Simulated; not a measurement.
# Geometry relaxation of HF

- system: HF
- method: RHF-CCSD(T), frozen core/def2-TZVPD

Figures and captions count atoms from 1; the log counts them from 0 in places.

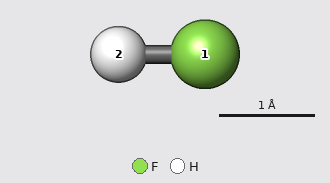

Figure 1. The structure as given in the input (ball-and-stick view, seen on its broad side; atoms are numbered from 1 in the order of the input). Bond lengths as drawn: F–H 0.91 Å.

Input:
```yaml
crystal:
  periodic: [false, false, false]
  atoms:
    - { symbol: F, position_ang: [0.0, 0.0, 0.0] }
    - { symbol: H, position_ang: [0.91, 0.0, 0.0] }
basis:
  gaussian: { orbitals: def2-TZVPD }
hamiltonian:
  xc: hf
output:
  forces: true
correlation:
  method: ccsd_t
relax:
  f_tol: 0.003
  max_steps: 120
```

Machine: 1 thread of AMD EPYC (Zen 5), 16 GiB of memory available, shared host.

Run as:
```bash
dft run input.yaml --threads 1 --pin off --max-ram 2560MiB --backend cpu --events-out ev --progress --plain --runs-dir out
```

Log:
```
The last accepted step is kept in [file] (removed where the run ends without a failure and the disk answers)
Engine: dft, x86_64-unknown-linux-gnu
Functional definition: HF
  exchange = exact_x
  correlation = 0
362 factors; integrals over basis functions are off by at most 6.0e-4 eV
mean field evaluation 1: about -2721.9768 eV, gradient 2.5e1 eV
mean field evaluation 2: about -2721.9768 eV, gradient 2.5e1 eV
mean field evaluation 4: about -2722.9068 eV, gradient 1.2e0 eV
mean field evaluation 8: about -2722.9111 eV, gradient 4.9e-5 eV
mean field evaluation 16: about -2722.9106 eV, gradient 3.2e-1 eV
mean field -2722.91108122 eV, -100.0651365795 hartree, gradient 1.2e-6 eV, S^2 0.000000; 0 other end points of the search recorded, 0 dependent functions left out
1 core orbitals not correlated: weight in the atoms' cores, before any rotation towards them, 1.000 or more for the frozen orbitals, at most 0.000 for the correlated occupied ones
reference -2722.91108122 eV, -100.0651365795 hartree; 4, 4 occupied and 44, 44 virtual orbitals, 362 factors
second order -7.34881869 eV of doubles, -0.00000000 eV of singles
cycle   1  -7.26906060 eV  change    8.0e-2 eV  update   4.6e-2
cycle   2  -7.38656610 eV  change   -1.2e-1 eV  update   1.2e-2
cycle   3  -7.41610853 eV  change   -3.0e-2 eV  update   5.5e-3
cycle   4  -7.41203824 eV  change    4.1e-3 eV  update   9.3e-4
cycle   5  -7.41170653 eV  change    3.3e-4 eV  update   3.0e-4
cycle   6  -7.41180487 eV  change   -9.8e-5 eV  update   7.1e-5
cycle   7  -7.41178639 eV  change    1.8e-5 eV  update   2.1e-5
cycle   8  -7.41177745 eV  change    8.9e-6 eV  update   5.6e-6
cycle   9  -7.41177566 eV  change    1.8e-6 eV  update   1.4e-6
perturbative tasks: 0 of 56
perturbative tasks: 32 of 56
perturbative correction -0.17847825 eV, -0.0065589549 hartree
the calculation of the forces begins
relax step   1: F+E_penalty+E_count = -2730.50133514 eV  Δ(F+E_penalty+E_count) = +0.000e0 eV  max|allowed force component| = 8.522e-1 eV/Å  Δτ_max = 0.0000 Å  (43 SCF iters, accepted)
these checks for a lower state are left out or cut short: starts, cluster_reference, orbital_swaps, neighbouring_geometries, increment
362 factors; integrals over basis functions are off by at most 6.4e-4 eV
mean field -2722.90016584 eV, -100.0647354465 hartree, gradient 2.9e-6 eV, S^2 0.000000; 0 other end points of the search recorded, 0 dependent functions left out
1 core orbitals not correlated: weight in the atoms' cores, before any rotation towards them, 1.000 or more for the frozen orbitals, at most 0.000 for the correlated occupied ones
reference -2722.90016584 eV, -100.0647354465 hartree; 4, 4 occupied and 44, 44 virtual orbitals, 362 factors
second order -7.36566683 eV of doubles, -0.00000000 eV of singles
cycle   1  -7.28122330 eV  change    8.4e-2 eV  update   4.6e-2
cycle   2  -7.40060510 eV  change   -1.2e-1 eV  update   1.2e-2
cycle   3  -7.43084547 eV  change   -3.0e-2 eV  update   5.7e-3
cycle   4  -7.42667988 eV  change    4.2e-3 eV  update   9.5e-4
cycle   5  -7.42635076 eV  change    3.3e-4 eV  update   3.1e-4
cycle   6  -7.42645166 eV  change   -1.0e-4 eV  update   7.2e-5
cycle   7  -7.42643314 eV  change    1.9e-5 eV  update   2.1e-5
cycle   8  -7.42642444 eV  change    8.7e-6 eV  update   5.7e-6
cycle   9  -7.42642251 eV  change    1.9e-6 eV  update   1.5e-6
perturbative tasks: 0 of 56
perturbative tasks: 32 of 56
perturbative correction -0.18024557 eV, -0.0066239024 hartree
the calculation of the forces begins
relax step   2: F+E_penalty+E_count = -2730.50683392 eV  Δ(F+E_penalty+E_count) = -5.499e-3 eV  max|allowed force component| = 1.590e-1 eV/Å  Δτ_max = 0.0055 Å  (30 SCF iters, accepted)
these checks for a lower state are left out or cut short: starts, cluster_reference, orbital_swaps, neighbouring_geometries, increment
362 factors; integrals over basis functions are off by at most 6.5e-4 eV
mean field evaluation 32: about -2722.8966 eV, gradient 4.6e-5 eV
mean field -2722.89656081 eV, -100.0646029643 hartree, gradient 1.3e-6 eV, S^2 0.000000; 0 other end points of the search recorded, 0 dependent functions left out
1 core orbitals not correlated: weight in the atoms' cores, before any rotation towards them, 1.000 or more for the frozen orbitals, at most 0.000 for the correlated occupied ones
reference -2722.89656081 eV, -100.0646029643 hartree; 4, 4 occupied and 44, 44 virtual orbitals, 362 factors
second order -7.36957759 eV of doubles, -0.00000000 eV of singles
cycle   1  -7.28403966 eV  change    8.6e-2 eV  update   4.7e-2
cycle   2  -7.40386252 eV  change   -1.2e-1 eV  update   1.2e-2
cycle   3  -7.43426811 eV  change   -3.0e-2 eV  update   5.7e-3
cycle   4  -7.43008002 eV  change    4.2e-3 eV  update   9.6e-4
cycle   5  -7.42975124 eV  change    3.3e-4 eV  update   3.1e-4
cycle   6  -7.42985319 eV  change   -1.0e-4 eV  update   7.2e-5
cycle   7  -7.42983454 eV  change    1.9e-5 eV  update   2.1e-5
cycle   8  -7.42982574 eV  change    8.8e-6 eV  update   5.7e-6
cycle   9  -7.42982374 eV  change    2.0e-6 eV  update   1.5e-6
perturbative tasks: 0 of 56
perturbative tasks: 32 of 56
perturbative correction -0.18065852 eV, -0.0066390781 hartree
the calculation of the forces begins
relax step   3: F+E_penalty+E_count = -2730.50704307 eV  Δ(F+E_penalty+E_count) = -2.091e-4 eV  max|allowed force component| = 5.453e-3 eV/Å  Δτ_max = 0.0013 Å  (28 SCF iters, accepted)
these checks for a lower state are left out or cut short: starts, cluster_reference, orbital_swaps, neighbouring_geometries, increment
362 factors; integrals over basis functions are off by at most 6.5e-4 eV
mean field -2722.89642513 eV, -100.0645979781 hartree, gradient 5.7e-7 eV, S^2 0.000000; 0 other end points of the search recorded, 0 dependent functions left out
1 core orbitals not correlated: weight in the atoms' cores, before any rotation towards them, 1.000 or more for the frozen orbitals, at most 0.000 for the correlated occupied ones
reference -2722.89642513 eV, -100.0645979781 hartree; 4, 4 occupied and 44, 44 virtual orbitals, 362 factors
second order -7.36971692 eV of doubles, -0.00000000 eV of singles
cycle   1  -7.28413976 eV  change    8.6e-2 eV  update   4.7e-2
cycle   2  -7.40397858 eV  change   -1.2e-1 eV  update   1.2e-2
cycle   3  -7.43438995 eV  change   -3.0e-2 eV  update   5.7e-3
cycle   4  -7.43020136 eV  change    4.2e-3 eV  update   9.6e-4
cycle   5  -7.42987241 eV  change    3.3e-4 eV  update   3.1e-4
cycle   6  -7.42997434 eV  change   -1.0e-4 eV  update   7.2e-5
cycle   7  -7.42995585 eV  change    1.8e-5 eV  update   2.1e-5
cycle   8  -7.42994701 eV  change    8.8e-6 eV  update   5.7e-6
cycle   9  -7.42994496 eV  change    2.0e-6 eV  update   1.5e-6
perturbative tasks: 0 of 56
perturbative tasks: 32 of 56
perturbative correction -0.18067326 eV, -0.0066396199 hartree
the calculation of the forces begins
relax step   4: F+E_penalty+E_count = -2730.50704335 eV  Δ(F+E_penalty+E_count) = -2.876e-7 eV  max|allowed force component| = 3.451e-5 eV/Å  Δτ_max = 0.0000 Å  (22 SCF iters, accepted)
362 factors; integrals over basis functions are off by at most 6.5e-4 eV
mean field -2722.89642513 eV, -100.0645979781 hartree, gradient 5.7e-7 eV, S^2 0.000000; 1 other end points of the search recorded, 0 dependent functions left out
mean field evaluation 64: about -2722.8964 eV, gradient 2.9e-3 eV
1 core orbitals not correlated: weight in the atoms' cores, before any rotation towards them, 1.000 or more for the frozen orbitals, at most 0.000 for the correlated occupied ones
reference -2722.89642513 eV, -100.0645979781 hartree; 4, 4 occupied and 44, 44 virtual orbitals, 362 factors
second order -7.36971692 eV of doubles, -0.00000000 eV of singles
cycle   1  -7.28413976 eV  change    8.6e-2 eV  update   4.7e-2
cycle   2  -7.40397858 eV  change   -1.2e-1 eV  update   1.2e-2
cycle   3  -7.43438995 eV  change   -3.0e-2 eV  update   5.7e-3
cycle   4  -7.43020136 eV  change    4.2e-3 eV  update   9.6e-4
cycle   5  -7.42987241 eV  change    3.3e-4 eV  update   3.1e-4
cycle   6  -7.42997434 eV  change   -1.0e-4 eV  update   7.2e-5
cycle   7  -7.42995585 eV  change    1.8e-5 eV  update   2.1e-5
cycle   8  -7.42994701 eV  change    8.8e-6 eV  update   5.7e-6
cycle   9  -7.42994496 eV  change    2.0e-6 eV  update   1.5e-6
```

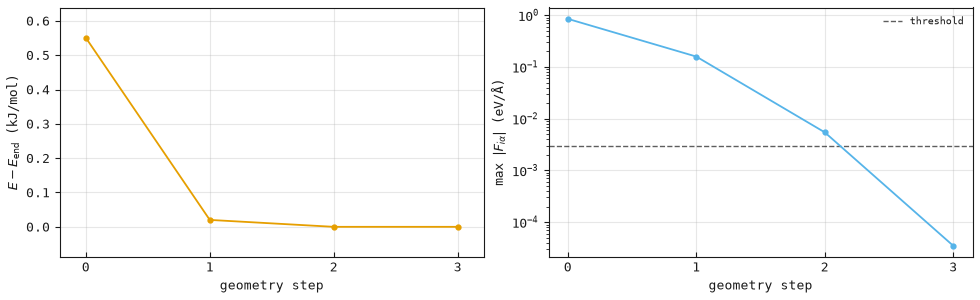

Figure 2. Progress of the relaxation, step by step (the first geometry is step 0 here and step 1 in the log). After 3 geometry steps the energy has fallen by 0.55 kJ/mol. The largest force component goes from 0.85 to under 0.0001 eV/Å. The largest moves after the best rigid fit, 0.007 Å, are those of F1 and H2. Largest moves by element: F 0.007 Å, H 0.007 Å. Distances before and after: F1–H2 0.910 → 0.924 Å. (Atoms are counted from 1 in the order of the input.)

```
perturbative tasks: 0 of 56
perturbative tasks: 32 of 56
perturbative correction -0.18067326 eV, -0.0066396199 hartree
the calculation of the forces begins
Total energy: -2730.50704335 eV, -100.3442830391 hartree
Atom 0 at    -0.006809     0.000000    -0.000000 Å, force    -0.000035     0.000000     0.000000 eV/Å
Atom 1 at     0.916809    -0.000000     0.000000 Å, force     0.000035    -0.000000    -0.000000 eV/Å
Dipole moment:     0.375241    -0.000000    -0.000000 e Å
```

Trajectory as extended XYZ (Å, eV, eV/Å), 4 frames, from step=1 to step=4:
```
2
Properties=species:S:1:pos:R:3:forces:R:3 step=1 energy=-2730.50133
F     0.0000    0.0000    0.0000   -0.8522   0.0000   0.0000
H     0.9100    0.0000    0.0000    0.8522   0.0000   0.0000
2
Properties=species:S:1:pos:R:3:forces:R:3 step=2 energy=-2730.50683
F    -0.0055    0.0000    0.0000   -0.1590   0.0000   0.0000
H     0.9155    0.0000    0.0000    0.1590   0.0000   0.0000
2
Properties=species:S:1:pos:R:3:forces:R:3 step=3 energy=-2730.50704
F    -0.0068    0.0000    0.0000   -0.0055   0.0000   0.0000
H     0.9168    0.0000    0.0000    0.0055   0.0000   0.0000
2
Properties=species:S:1:pos:R:3:forces:R:3 step=4 energy=-2730.50704
F    -0.0068    0.0000    0.0000    0.0000   0.0000   0.0000
H     0.9168    0.0000    0.0000    0.0000   0.0000   0.0000
```

Results in brief:

```tsv
quantity	value
outcome	converged
total energy	−2730.5070 eV
mean-field energy	−2722.8964 eV
T1 diagnostic	0.010
largest force (length of the vector) at the end	under 0.001 eV/Å
wall time	1.5 s
peak memory	0.14 GiB
```
